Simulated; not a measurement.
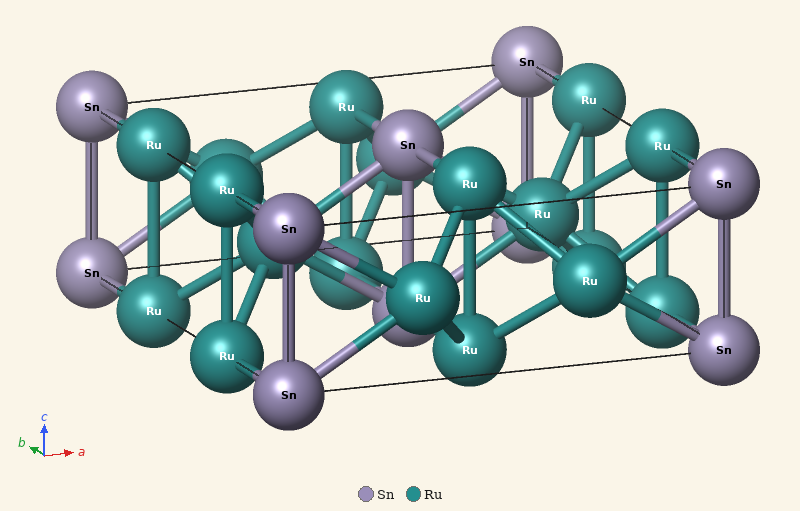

Ball-and-stick representation of a periodic structure, projected slightly off an axis. One conventional unit cell is framed, with atoms on its boundary repeated. Cell: a = 7.61 Å, b = 8.44 Å, c = 2.78 Å, α = 90.00°, β = 90.00°, γ = 90.00°.

Its origin is a structure type filled with these elements by a generator (whether the compound takes this form wasn't checked). Earlier steps of the study, as a rule a relaxation of our own, may have changed the cell and positions, so they can lie some per cent off the listed ones. The program was used for an electronic-structure calculation on it.

Describe the crystal.

Answer. Formula: SnRu4. Space group: Cmmm (No. 65). Lattice: base-centred orthorhombic. Counting shared atoms by their share gives 2 Sn, 8 Ru, or 10 atoms. Taking every contact within bonding distance, one finds Sn 8 and Ru 7 to 8 (mean 7.5). Not all metal-metal contacts are counted.

Method used: DFT PBE, scalar-relativistic, plane waves, PAW. It ran with wavefunction cutoff 420 eV, k-points about 0.16 Å⁻¹ apart, Gaussian smearing of 0.1 eV, no spin polarisation.

What is the band gap, if any?

Answer. A metal: bands cross the Fermi level.

Predict the Bader charges.

Answer. Sn +0.32 e; Ru -0.11 to -0.05 e.

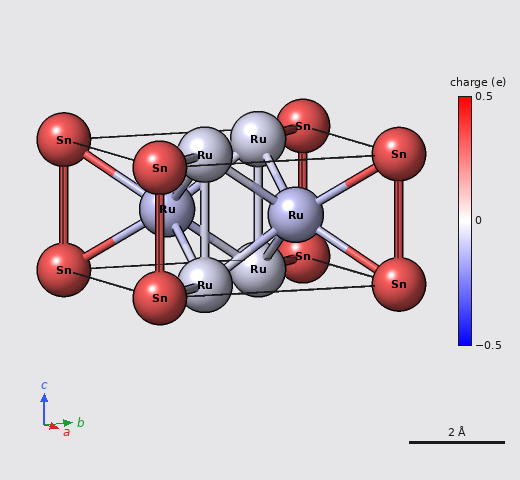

The atoms coloured by those charges. The run's cell of 5 atoms is drawn, so axes and origin can differ from the first picture.

Can this geometry be taken as optimised?

Answer. Yes. All forces vanish to within 0.01 eV/Å. The pressure is 0.0 GPa, close to zero.

Timing: the PBE single point behind this (5 atoms in its input) took 6 min of wall time on one thread of AMD EPYC (Zen 3), with a peak memory of 1 GiB. The command was `dft run input.yaml --threads 1 --pin off --max-ram 2560MiB --backend cpu --events-out ev --progress --plain --runs-dir out`. The host was shared, so the time is rough. The program was a development build.
